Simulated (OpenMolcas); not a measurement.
# Single-point calculation, with input and output: SiH3F

- system: SiH3F
- method: HF/ANO-XS-MB, RHF, DKH2 (OpenMolcas 26.06)

The geometry comes from this level: PBE0-D4/def2-TZVP.

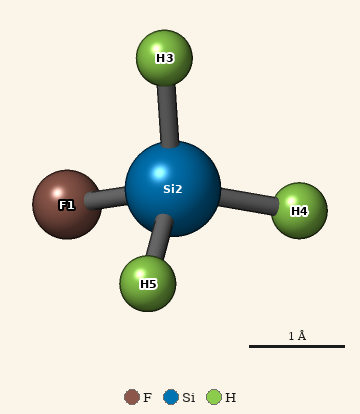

**Figure 1.** The input geometry (ball-and-stick view, seen at a tilt; atoms are numbered from 1 in the order of the input). Bond lengths as drawn: F–Si 1.60 Å and H–Si 1.48 Å.

## Input file
```
&gateway
  xbas
  F.ANO-XS-MB
  Si.ANO-XS-MB
  H.ANO-XS-MB
  End of Basis
  zmat
  F1
  Si2 1 1.59994
  H3 2 1.481757 1 108.32834
  H4 2 1.48166 3 110.58575 1 118.57536
  H5 2 1.481652 4 110.58883 3 -122.84593
  End of ZMAT
  finite

&seward
  relativistic = R02E00

&scf
  prorbitals = 1
```

Machine: 1 thread of Intel Xeon @ 2.50GHz (Skylake/Cascade Lake), 160 GiB of memory available, shared host.

Run as:
```bash
export MOLCAS_MEM=1860
pymolcas step1.input > step1.log
```

## Output
```
--- Start Module: gateway ---

                                              &GATEWAY

                       available to each process: 1.9 GB of memory, 1 thread

++    Symmetry information:
      ---------------------

                    Character Table for C1

                             E
                    a        1  x, y, xy, Rz, z, xz, Ry, yz, Rx, I
--

++    Basis set information:
      ----------------------

      Basis set label: F.ANO-XS...2S1P.

      Electronic valence basis set:
      ------------------
      Associated Effective Charge   9.000000 au
      Associated Actual Charge      9.000000 au
      Nuclear Model: Finite nucleus - Gaussian distribution
        Gaussian exponent, Xi/bohr**(-2):  5.35469E+08

      Shell  nPrim  nBasis  Cartesian Spherical Contaminant
         s       8       2        X
         p       4       1        X

      Basis set label: SI.ANO-XS...3S2P.

      Electronic valence basis set:
      ------------------
      Associated Effective Charge  14.000000 au
      Associated Actual Charge     14.000000 au
      Nuclear Model: Finite nucleus - Gaussian distribution
        Gaussian exponent, Xi/bohr**(-2):  4.34677E+08

      Shell  nPrim  nBasis  Cartesian Spherical Contaminant
         s      11       3        X
         p       7       2        X

      Basis set label: H.ANO-XS...1S.

      Electronic valence basis set:
      ------------------
      Associated Effective Charge   1.000000 au
      Associated Actual Charge      1.000000 au
      Nuclear Model: Finite nucleus - Gaussian distribution
        Gaussian exponent, Xi/bohr**(-2):  2.12482E+09

      Shell  nPrim  nBasis  Cartesian Spherical Contaminant
         s       4       1        X
--

++    Molecular structure info:
      -------------------------

                    ************************************************
                    **** Cartesian Coordinates / bohr, angstrom ****
                    ************************************************

     Center  Label                x              y              z                     x              y              z
        1      F1               0.000000       0.000000       0.000000              0.000000       0.000000       0.000000
        2      SI2              0.000000       0.000000       3.023448              0.000000       0.000000       1.599940
        3      H3               2.658065       0.000000       3.903978              1.406588       0.000000       2.065896
        4      H4              -1.328789      -2.301862       3.903997             -0.703165      -1.218093       2.065906
        5      H5              -1.328987       2.301709       3.904052             -0.703270       1.218012       2.065935

                    ***************************************
                    *    InterNuclear Distances / bohr    *
                    ***************************************

               1 F1            2 SI2           3 H3            4 H4            5 H5
    1 F1       0.000000
    2 SI2      3.023448        0.000000
    3 H3       4.722961        2.800115        0.000000
    4 H4       4.722864        2.799932        4.603648        0.000000
    5 H5       4.722890        2.799916        4.603743        4.603571        0.000000

                    *******************************************
                    *    InterNuclear Distances / angstrom    *
                    *******************************************

               1 F1            2 SI2           3 H3            4 H4            5 H5
    1 F1       0.000000
    2 SI2      1.599940        0.000000
    3 H3       2.499283        1.481757        0.000000
    4 H4       2.499232        1.481660        2.436146        0.000000
    5 H5       2.499246        1.481652        2.436196        2.436105        0.000000

                    **************************************
                    *    Valence Bond Angles / degree    *
                    **************************************
                          Atom centers                 Phi
                      3 H3       2 SI2      4 H4       110.59
                      3 H3       2 SI2      5 H5       110.59
                      4 H4       2 SI2      5 H5       110.59
--

            Nuclear Potential Energy             63.04281104 au

--- Stop Module: gateway /rc=_RC_ALL_IS_WELL_ ---

--- Start Module: seward ---

                                              &SEWARD

                       available to each process: 1.9 GB of memory, 1 thread

               SEWARD will generate:
                  Multipole Moment integrals up to order  2
                  Kinetic Energy integrals
                  Nuclear Attraction integrals (finite nuclei - Gaussian type)
                  One-Electron Hamiltonian integrals
                  Velocity integrals
                  Relativistic Douglas-Kroll-Hess integrals:
                    - Parametrization         : EXP
                    - DKH order of Hamiltonian: 2
                    - DKH order of Properties : 0
                         - multipole moment operators
                         - electric potential operators
                         - contact operators
                  Orbital angular momentum around (  0.0000  -0.0000   1.9279 )
                  Velocity quadrupole around (  0.0000  -0.0000   1.9279 )
                  Two-Electron Repulsion integrals

                   Integrals are discarded if absolute value <: 1.00E-14
                   Integral cutoff threshold is set to       <: 1.00E-16

            Nuclear Potential Energy             63.04281104 au

      Basis set specifications :
      Symmetry species         a
      Basis functions           17

--- Stop Module: seward /rc=_RC_ALL_IS_WELL_ ---
--- Module seward spent 1 second ---

--- Start Module: scf ---

                                                &SCF

                       available to each process: 1.9 GB of memory, 1 thread

++    Input section:
      --------------

      Header of the integral files:

      Cartesian coordinates in angstrom:
      -----------------------------------------------------
      No.  Label        X            Y            Z
      -----------------------------------------------------
       1   F1         0.00000000   0.00000000   0.00000000
       2   SI2        0.00000000   0.00000000   1.59994000
       3   H3         1.40658755   0.00000000   2.06589631
       4   H4        -0.70316496  -1.21809310   2.06590629
       5   H5        -0.70326986   1.21801175   2.06593521
      -----------------------------------------------------
      Nuclear repulsion energy =   63.04281104
--

++    Orbital specifications:
      -----------------------

      Symmetry species               1
                                     a
      Frozen orbitals                0
      Occupied orbitals             13
      Secondary orbitals             4
      Deleted orbitals               0
      Total number of orbitals      17
      Number of basis functions     17
--

      Molecular charge                           0.000

++    Optimization specifications:
      ----------------------------

      SCF Algorithm: Conventional
      Minimized density differences are used
      Number of density matrices in core                 5
      Maximum number of NDDO SCF iterations            400
      Maximum number of HF SCF iterations              400
      Threshold for SCF energy change             1.00E-09
      Threshold for density matrix                1.00E-04
      Threshold for Fock matrix                   1.50E-04
      Threshold for linear dependence             1.00E-09
      Threshold at which DIIS is turned on        1.50E-01
      Maximum depth in the DIIS procedure                5
      Maximum depth in the BFGS Hessian update          30
      Threshold at which QNR/C2DIIS is turned on  7.50E-02
      Threshold for Norm(delta) (QNR/C2DIIS)      1.00E-03
      All orbitals punched on: SCFORB
--

      Input vectors read from INPORB
      Orbital file label: *Guess orbitals

++ Convergence information
                                   SCF        iterations: Energy and convergence statistics

Iter     Tot. SCF        One-elec.       Two-elec.     Energy      Max Dij or  Max Fij      DNorm      TNorm      AccCon     Time
         Energy          Energy          Energy        Change      Delta Norm                                                in Sec.
   1  -390.630334664  -665.047960598   211.374814896   0.00E+00    1.43E-01*   7.28E-02*    6.86E+00   6.80E+01   None         0.
   2  -390.663640678  -665.705055048   211.998603331  -3.33E-02*   2.09E-02*   1.79E-02*    6.17E-01   6.81E+01   EDIIS        0.
   3  -390.664687717  -665.789513449   212.082014693  -1.05E-03*   1.99E-03*   5.09E-03*    4.63E-02   6.81E+01   c2DIIS       0.
   4  -390.664745749  -665.803977319   212.096420531  -5.80E-05*   6.36E-04    3.22E-04*    6.64E-03   6.81E+01   QNRc2DIIS    0.
   5  -390.664746795  -665.802819266   212.095261432  -1.05E-06*   4.02E-04    1.35E-04     7.34E-04   6.81E+01   QNRc2DIIS    0.
   6  -390.664746978  -665.802489055   212.094931038  -1.84E-07*   1.34E-05    5.48E-06     7.25E-05   6.81E+01   QNRc2DIIS    0.
   7  -390.664746978  -665.802556156   212.094998139  -2.79E-10    1.23E-06    5.52E-07     2.17E-05   6.81E+01   QNRc2DIIS    0.

       Convergence after   7 Iterations
--

 *****************************************************************************************************************************
 *                                             SCF/KS-DFT Program, Final results                                             *
 *                                                       Final Results                                                       *
 *****************************************************************************************************************************

::    Total SCF energy                               -390.6647469784
      One-electron energy                            -665.8025561560
      Two-electron energy                             212.0949981388
      Nuclear repulsion energy                         63.0428110388
      Kinetic energy (interpolated)                   394.4410069107
      Virial theorem                                    0.9904262998
      Total spin, S(S+1)                                0.0000000000
      Total spin, S                                     0.0000000000
      Max non-diagonal density matrix element           0.0000013883
      Max non-diagonal Fock matrix element              0.0000001458

      All orbitals with orbital energies smaller than  E(LUMO)+0.5 are printed

++    Molecular orbitals:
      -------------------

      Title: SCF orbitals

      Molecular orbitals for symmetry species 1: a

          Orbital            1         2         3         4         5         6         7         8         9        10
          Energy          -69.2031  -26.3049   -6.3918   -4.4702   -4.4692   -4.4692   -1.6122   -0.8201   -0.6772   -0.6772
          Occ. No.          2.0000    2.0000    2.0000    2.0000    2.0000    2.0000    2.0000    2.0000    2.0000    2.0000

        1 F1     1s        -0.0000    1.0000   -0.0003    0.0007   -0.0000    0.0000   -0.0042   -0.0127    0.0000   -0.0000
        2 F1     2s        -0.0001   -0.0005    0.0001   -0.0026    0.0000   -0.0000    0.9454   -0.2736    0.0000   -0.0000
        3 F1     2px        0.0000   -0.0000    0.0000   -0.0000   -0.0000    0.0002   -0.0000   -0.0000   -0.1855    0.8785
        4 F1     2py        0.0000    0.0000   -0.0000    0.0000    0.0002    0.0000    0.0000   -0.0000    0.8785    0.1855
        5 F1     2pz       -0.0001    0.0005   -0.0002   -0.0017    0.0000   -0.0000    0.1396    0.4397   -0.0000    0.0001
        6 SI2    1s         1.0000    0.0000   -0.0000    0.0000   -0.0000    0.0000   -0.0026   -0.0078   -0.0000    0.0000
        7 SI2    2s         0.0000    0.0001    1.0000    0.0031   -0.0000    0.0000   -0.0315   -0.0688   -0.0000   -0.0000
        8 SI2    3s         0.0001    0.0005   -0.0036   -0.0007    0.0000   -0.0000    0.0778    0.5452    0.0000   -0.0000
        9 SI2    2px       -0.0000    0.0000   -0.0000   -0.0003   -0.0861    0.9962    0.0000    0.0000    0.0042   -0.0199
       10 SI2    3px       -0.0000    0.0000   -0.0000    0.0000    0.0002   -0.0020   -0.0000   -0.0000   -0.0475    0.2249
       11 SI2    2py        0.0000   -0.0000    0.0000    0.0000    0.9962    0.0861   -0.0000    0.0000   -0.0199   -0.0042
       12 SI2    3py       -0.0000   -0.0000    0.0000   -0.0000   -0.0020   -0.0002   -0.0000   -0.0000    0.2249    0.0475
       13 SI2    2pz       -0.0000   -0.0001   -0.0031    0.9998   -0.0001    0.0003    0.0377    0.0109   -0.0000    0.0000
       14 SI2    3pz       -0.0000   -0.0006   -0.0004   -0.0013    0.0000   -0.0000   -0.0463    0.0544    0.0000   -0.0000
       15 H3     1s        -0.0000   -0.0000    0.0000    0.0004   -0.0001    0.0010   -0.0003    0.1793   -0.0225    0.1065
       16 H4     1s        -0.0000   -0.0000    0.0000    0.0004   -0.0008   -0.0006   -0.0003    0.1794   -0.0810   -0.0728
       17 H5     1s        -0.0000   -0.0000    0.0000    0.0004    0.0009   -0.0004   -0.0003    0.1794    0.1035   -0.0338

          Orbital           11        12        13        14        15        16        17
          Energy           -0.6558   -0.5277   -0.5277    0.1856    0.2784    0.3073    0.3074
          Occ. No.          2.0000    2.0000    2.0000    0.0000    0.0000    0.0000    0.0000

        1 F1     1s         0.0075    0.0000   -0.0000    0.0643    0.0162    0.0000    0.0000
        2 F1     2s         0.1514    0.0000   -0.0000    0.5786    0.1786    0.0001    0.0000
        3 F1     2px        0.0001    0.0803   -0.4076   -0.0000    0.0002   -0.2592    0.0798
        4 F1     2py       -0.0000   -0.4076   -0.0802    0.0000    0.0001   -0.0798   -0.2592
        5 F1     2pz       -0.7937    0.0000   -0.0000    0.4859    0.2687    0.0001    0.0000
        6 SI2    1s         0.0001   -0.0000    0.0000    0.0001   -0.0239   -0.0000   -0.0000
        7 SI2    2s         0.0037   -0.0000    0.0000   -0.0052   -0.2269   -0.0002   -0.0000
        8 SI2    3s         0.1956   -0.0000    0.0000   -0.1984   -1.4380   -0.0010   -0.0001
        9 SI2    2px        0.0000    0.0066   -0.0338    0.0000   -0.0000    0.0790   -0.0243
       10 SI2    3px        0.0000   -0.0749    0.3807    0.0001   -0.0008    1.2758   -0.3930
       11 SI2    2py        0.0000   -0.0338   -0.0066   -0.0000   -0.0000    0.0243    0.0790
       12 SI2    3py       -0.0000    0.3807    0.0749   -0.0000   -0.0003    0.3930    1.2759
       13 SI2    2pz       -0.0533   -0.0000   -0.0000    0.0550   -0.0160   -0.0000    0.0000
       14 SI2    3pz        0.2645   -0.0000    0.0000    1.1606   -0.2670   -0.0003    0.0000
       15 H3     1s         0.1862   -0.1079    0.5483   -0.1628    0.7634   -1.0110    0.3116
       16 H4     1s         0.1862   -0.4208   -0.3676   -0.1627    0.7623    0.7761    0.7203
       17 H5     1s         0.1863    0.5288   -0.1806   -0.1627    0.7628    0.2365   -1.0318
--

++    Molecular charges:
      ------------------

      Mulliken charges per centre and basis function type
      ---------------------------------------------------

                F1      SI2     H3      H4      H5
      1s       1.9999  2.0000  1.1160  1.1160  1.1160
      2s       1.9694  1.9995  0.0000  0.0000  0.0000
      2px      1.9618  1.9998  0.0000  0.0000  0.0000
      2pz      1.7764  1.9999  0.0000  0.0000  0.0000
      2py      1.9618  1.9998  0.0000  0.0000  0.0000
      3s       0.0000  1.0648  0.0000  0.0000  0.0000
      3px      0.0000  0.8063  0.0000  0.0000  0.0000
      3pz      0.0000  0.3064  0.0000  0.0000  0.0000
      3py      0.0000  0.8063  0.0000  0.0000  0.0000
      Total    9.6693 12.9827  1.1160  1.1160  1.1160

      N-E     -0.6693  1.0173 -0.1160 -0.1160 -0.1160

      Total electronic charge=   26.000000

      Total            charge=   -0.000000
--

++    Static properties:
      ------------------

      LoProp Charges per center

                   F1       SI2      H3       H4       H5
      Nuclear      9.0000  14.0000   1.0000   1.0000   1.0000
      Electronic  -9.5357 -13.1633  -1.1003  -1.1003  -1.1003

      Total       -0.5357   0.8367  -0.1003  -0.1003  -0.1003
--

++    Natural Bond Order analysis
      ---------------------------
      Based on LoProp computed density
      -------------------------------------------------------------------------------------
      Atom A       Atom B       Bond Order
      -------------------------------------------------------------------------------------
      NBO located      1.000 non-bonded electrons on atom F1
      NBO located      0.983 non-bonded electrons on atom F1
      NBO located      0.983 non-bonded electrons on atom F1
      NBO located      1.000 non-bonded electrons on atom SI2
      NBO located      0.996 non-bonded electrons on atom SI2
      NBO located      0.997 non-bonded electrons on atom SI2
      NBO located      0.999 non-bonded electrons on atom SI2
      NBO located      0.999 non-bonded electrons on atom SI2
      The remaining    6.243 electrons are to be considered as diffuse
--

++    Molecular properties:
      ---------------------

      Charge (e):
                      =   -0.0000
      Dipole Moment (debye):
      Origin of the operator (angstrom)=    0.0000   -0.0000    1.0202
                   X= -3.8081E-05               Y=  1.0723E-04               Z=  2.1385E+00           Total=  2.1385E+00
      Quadrupole Moment (debye*angstrom):
      Origin of the operator (angstrom)=    0.0000   -0.0000    1.0202
                  XX= -2.3349E+01              XY=  1.5771E-05              XZ=  6.3085E-05              YY= -2.3349E+01
                  YZ=  6.0365E-05              ZZ= -2.4751E+01
      In traceless form (debye*angstrom)
                  XX=  7.0105E-01              XY=  2.3657E-05              XZ=  9.4628E-05              YY=  7.0085E-01
                  YZ=  9.0547E-05              ZZ= -1.4019E+00
--

--- Stop Module: scf /rc=_RC_ALL_IS_WELL_ ---

.##################.
.# Happy landing! #.
.##################.

    Timing: Wall=2.22 User=1.65 System=0.44
```

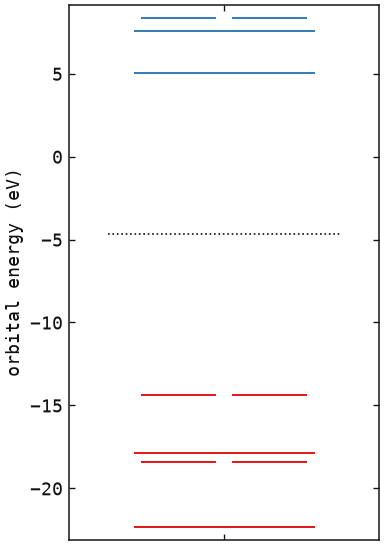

**Figure 2.** Orbital energies near the frontier; the dotted line parts filled from empty levels, and levels within 0.02 eV of each other stand side by side. Highest filled −14.36 eV, lowest empty 5.05 eV, 19.41 eV apart.

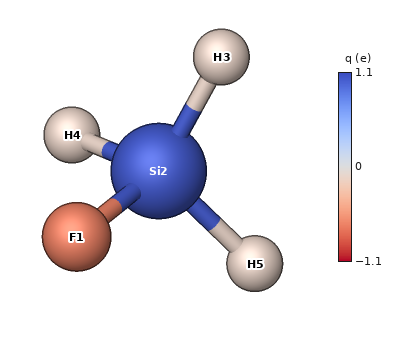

**Figure 3.** Mulliken charges, as the colour of each atom (ball-and-stick view, seen at a tilt; atoms are numbered from 1 in the order of the input). By element: F −0.67, Si +1.02 and H −0.12 e.

## Key numbers

| quantity | value |
| --- | --- |
| outcome | converged |
| total energy | −390.664747 hartree |
| basis functions | 17 |
| HOMO | −14.36 eV |
| LUMO | 5.05 eV |
| dipole moment | 2.14 debye |
| wall time | 2.5 s |
| peak memory | 0.37 GiB |
